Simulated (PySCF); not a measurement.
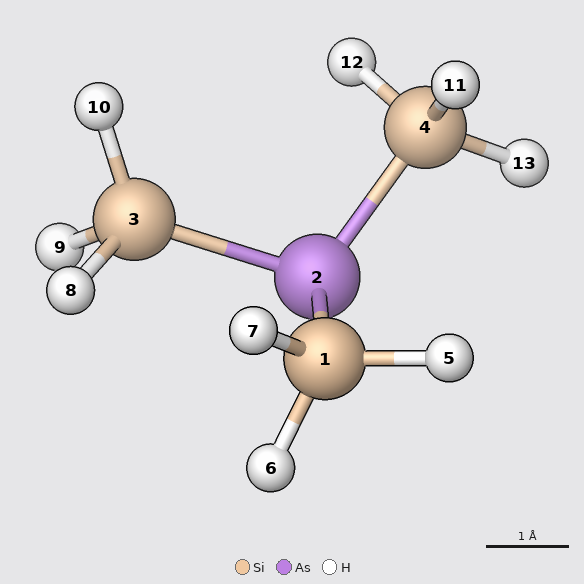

The view is orthographic, and the bar gives the scale. Geometry: a frame of a GFN2-xTB molecular-dynamics simulation, not a minimum.

Give an XYZ file in the frame of the picture: x to the right, y up, z towards the viewer, origin at the mean of the atomic positions.

```xyz
13
AsH9Si3
Si   0.46  -1.47   1.24
As   0.36  -0.48  -0.84
Si  -1.87   0.23  -0.39
Si   1.68   1.35  -0.91
H    1.98  -1.46   1.53
H   -0.20  -2.81   0.98
H   -0.41  -1.13   2.31
H   -2.64  -0.64   0.66
H   -2.78  -0.11  -1.48
H   -2.30   1.60  -0.02
H    2.05   1.87   0.48
H    0.78   2.15  -1.88
H    2.89   0.91  -1.69
```

Timing: the PBE0/pcSseg-1 NMR shielding run behind this (13 atoms in its input) took 42 s (wall time) on one thread (processor not recorded).
